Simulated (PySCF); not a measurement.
# SnH2Cl (SMILES [Cl][SnH2]): UCCSD(T)/STO-6G

Aim: the vertical ionisation energy of SnH2Cl at UCCSD(T)/STO-6G, from 2 runs. 

The calculation is run with PySCF 2.14.0.

4 further runs of the same task are left out: 4 set aside as unsound or not needed.

### Step 1. Starting point

The species is SnH2Cl (4 atoms), meant as a doublet with charge 0. SMILES: `[Cl][SnH2]`. The coordinates come from a PBE0-D4/def2-TZVP relaxation.

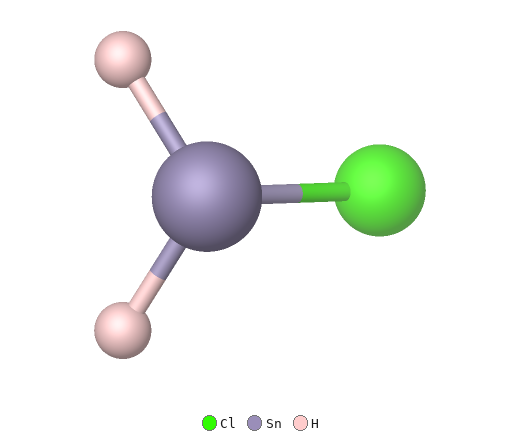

Viewed from a chosen angle; chlorine green, tin purple, hydrogen pink.

### Step 2. The energy at UCCSD(T)/STO-6G

The input, start.xyz:

```xyz
4

Cl    -1.882600     0.398400    -0.585000
Sn     0.380000    -0.179600    -0.397100
H      0.412500    -1.500000     0.709600
H      1.145500     1.221000     0.252100
```

The input, calc.py:

```python
from pyscf import gto, scf, cc

molecule = gto.M(
    atom='start.xyz',
    max_memory=1860,
    charge=0,
    spin=1,
    verbose=4,
    basis='sto-6g',
)

mf = scf.UHF(molecule)
mf.conv_tol = 1e-10
mf.kernel()
if not mf.converged:
    mf = mf.newton().run(mf.mo_coeff, mf.mo_occ)

mycc = cc.CCSD(mf, frozen=23)
mycc.kernel()
e_t = mycc.ccsd_t()
etot = mycc.e_tot + e_t
print(f'total energy: {etot:.8f} hartree')
```

Started as:

```console
$ OMP_NUM_THREADS=1 python calc.py
```

The program printed:

```text
PySCF version 2.14.0

[INPUT] num. atoms = 4
[INPUT] num. electrons = 69
[INPUT] charge = 0
[INPUT] spin (= nelec alpha-beta = 2S) = 1
[INPUT] symmetry False subgroup None
[INPUT] Mole.unit = angstrom
[INPUT] Symbol           X                Y                Z      unit          X                Y                Z       unit  Magmom
[INPUT]  1 Cl    -1.882600000000   0.398400000000  -0.585000000000 AA   -3.557598402106   0.752866888027  -1.105489782871 Bohr   0.0
[INPUT]  2 Sn     0.380000000000  -0.179600000000  -0.397100000000 AA    0.718095927335  -0.339394811972  -0.750410244065 Bohr   0.0
[INPUT]  3 H      0.412500000000  -1.500000000000   0.709600000000 AA    0.779512026383  -2.834589186848   1.340949657991 Bohr   0.0
[INPUT]  4 H      1.145500000000   1.221000000000   0.252100000000 AA    2.164681275689   2.307355598094   0.476399956003 Bohr   0.0

[... 72 lines left out ...]
converged SCF energy = -6453.52984055332  <S^2> = 0.75267091  2S+1 = 2.0026691
[... 12 lines left out ...]
Init t2, MP2 energy = -0.0301146580732551
[... 13 lines left out ...]
UCCSD converged
[... 2 lines left out ...]
total energy: -6453.57620362 hartree
```

Run time: 2.5 s. Hardware: 1 thread of Arm Neoverse V2, shared host; peak memory 0.12 GiB.

### Step 3. The singlet cation at the same level

The input, mol.xyz:

```xyz
4

Cl    -1.882600     0.398400    -0.585000
Sn     0.380000    -0.179600    -0.397100
H      0.412500    -1.500000     0.709600
H      1.145500     1.221000     0.252100
```

The input, calc.py:

```python
from pyscf import gto, cc

mol = gto.M(
    atom='mol.xyz',
    charge=1,
    basis='sto-6g',
    max_memory=1860,
    verbose=4,
)

mf = mol.RHF()
mf.conv_tol = 1e-10
mf.kernel()
if not mf.converged:
    mf = mf.newton().run(mf.mo_coeff, mf.mo_occ)

mycc = cc.CCSD(mf, frozen=23)
mycc.kernel()
e_t = mycc.ccsd_t()
energy = mycc.e_tot + e_t
print('E = %.10f Eh' % energy)
```

Started as:

```console
$ OMP_NUM_THREADS=1 python calc.py
```

The program printed:

```text
PySCF version 2.14.0

[INPUT] num. atoms = 4
[INPUT] num. electrons = 68
[INPUT] charge = 1
[INPUT] spin (= nelec alpha-beta = 2S) = 0
[INPUT] symmetry False subgroup None
[INPUT] Mole.unit = angstrom
[INPUT] Symbol           X                Y                Z      unit          X                Y                Z       unit  Magmom
[INPUT]  1 Cl    -1.882600000000   0.398400000000  -0.585000000000 AA   -3.557598402106   0.752866888027  -1.105489782871 Bohr   0.0
[INPUT]  2 Sn     0.380000000000  -0.179600000000  -0.397100000000 AA    0.718095927335  -0.339394811972  -0.750410244065 Bohr   0.0
[INPUT]  3 H      0.412500000000  -1.500000000000   0.709600000000 AA    0.779512026383  -2.834589186848   1.340949657991 Bohr   0.0
[INPUT]  4 H      1.145500000000   1.221000000000   0.252100000000 AA    2.164681275689   2.307355598094   0.476399956003 Bohr   0.0

[... 46 lines left out ...]
converged SCF energy = -6453.29398795255
[... 12 lines left out ...]
Init t2, MP2 energy = -6453.33719402037  E_corr(MP2) -0.0432060678220506
[... 14 lines left out ...]
CCSD converged
[... 2 lines left out ...]
E = -6453.3603382472 Eh
```

It took 2.5 s on 1 thread of Arm Neoverse V2, shared host; peak memory 0.12 GiB.

### Step 4. Outcome

At UCCSD(T)/STO-6G, 23 core orbitals frozen:

```
                                                                  quantity           value
                                              doublet SnH2Cl: total energy  -6453.57620 Eh
                      doublet SnH2Cl: dipole moment (Hartree–Fock density)          4.01 D
doublet SnH2Cl: HOMO energy (Hartree–Fock orbitals) (highest over α and β)        -6.74 eV
 doublet SnH2Cl: LUMO energy (Hartree–Fock orbitals) (lowest over α and β)         3.86 eV
              doublet SnH2Cl: correlation energy (23 core orbitals frozen)       -46.4 mEh
                                            doublet SnH2Cl: (T) correction       -0.55 mEh
                         doublet SnH2Cl: ⟨S²⟩ of the reference determinant           0.753
                                             doublet SnH2Cl: T1 diagnostic           0.006
                                              singlet cation: total energy  -6453.36034 Eh
                       singlet cation: HOMO energy (Hartree–Fock orbitals)       -16.07 eV
                       singlet cation: LUMO energy (Hartree–Fock orbitals)        -5.96 eV
                     singlet cation: HOMO–LUMO gap (Hartree–Fock orbitals)        10.11 eV
              singlet cation: correlation energy (23 core orbitals frozen)       -66.4 mEh
                                            singlet cation: (T) correction       -2.36 mEh
                                             singlet cation: T1 diagnostic           0.021
                        vertical ionisation energy (to the singlet cation)        5.874 eV
```

What this shows: The vertical ionisation energy comes to 5.87 eV (567 kJ/mol). Only the singlet of the ionised species was computed; a triplet could lie lower. In a minimal basis such a difference can be off by several eV, whatever the method. The triples (doublet SnH2Cl) make up 1.2 % of the correlation energy. Relativity is left out (doublet SnH2Cl) although the molecule holds a heavy atom. The T1 diagnostic (singlet cation) of 0.021 is above the customary mark for such species, so a single reference may not serve.
